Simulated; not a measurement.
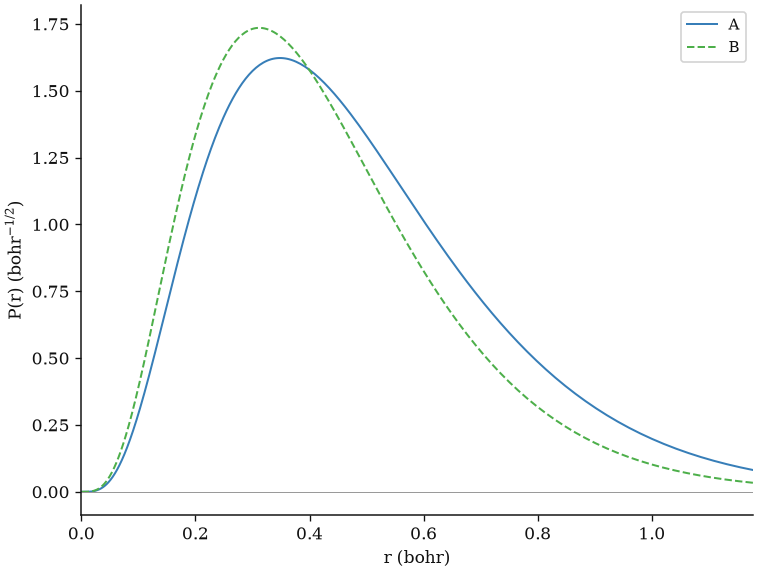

Two nuclei with the same 53 electrons, [Kr] 4d10 4f7 (4f5/2: 6, 4f7/2: 1), were computed: Au²⁶⁺; Po³¹⁺. The calculation used the in-house radial solver at this level: Dirac Kohn-Sham, PBEsol, spin-unpolarised, spherical densities, point nucleus.

The plot shows P(r) = r R(r) of the 4f7/2 orbital in both runs (large components where relativistic).

Question: Assign A and B.

Answer: A is Au²⁶⁺ (⟨r⟩ = 0.421 bohr, eigenvalue −832.1 eV); B is Po³¹⁺ (⟨r⟩ = 0.373 bohr, eigenvalue −1140 eV). The larger nuclear charge pulls the orbital in.

Timing: two timed runs behind this needed 0.15 s of wall time each, on one thread (processor not recorded).
